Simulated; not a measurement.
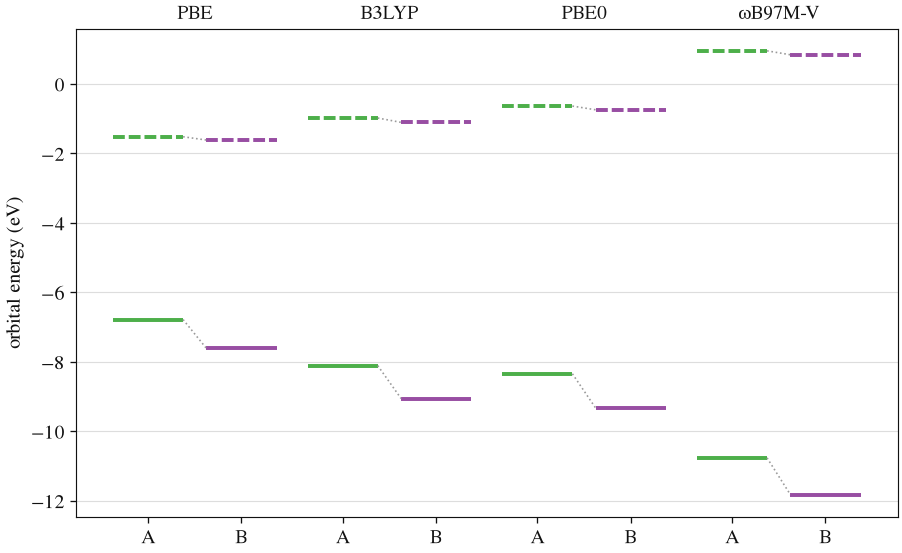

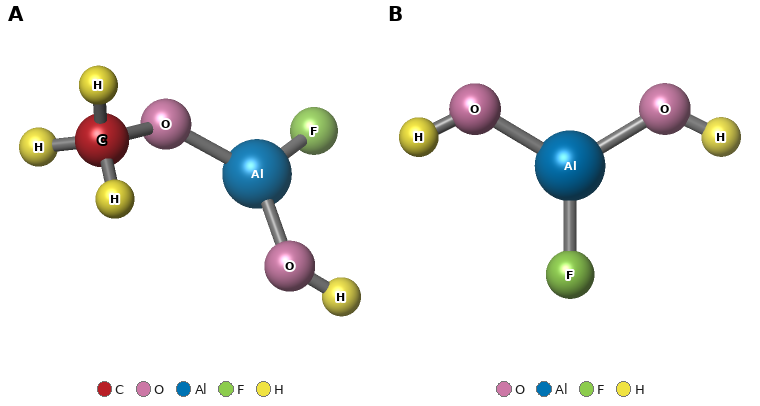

One change: A, CH₄AlFO₂ (SMILES C[O][Al]([OH])[F]), becomes B, AlH₂O₂F (SMILES [OH][Al]([OH])[F]). CH₃ on O is replaced by H. HOMO (solid) and LUMO (dashed) computed in def2-TZVPP at PBE0-D4/def2-TZVP geometries, both minima by their frequencies, gas phase. Empty levels above zero depend strongly on the basis.

What does the change do to HOMO and LUMO?

Answer. PBE: the HOMO falls by 0.83 eV, the LUMO falls by 0.10 eV, and the separation goes from 5.26 to 6.00 eV. B3LYP: the HOMO falls by 0.95 eV, the LUMO falls by 0.13 eV, and the separation goes from 7.13 to 7.95 eV. PBE0: the HOMO falls by 0.99 eV, the LUMO falls by 0.11 eV, and the separation goes from 7.71 to 8.59 eV. ωB97M-V: the HOMO falls by 1.06 eV, the LUMO falls by 0.11 eV, and the separation goes from 11.72 to 12.67 eV.

Do the functionals agree on the effect?

Answer. They agree on the direction for both levels; the HOMO shift lies between −1.06 and −0.83 eV and the LUMO shift between −0.13 and −0.10 eV, while the separations themselves differ by up to 6.7 eV between functionals.

Note: one conformer of each flexible molecule.
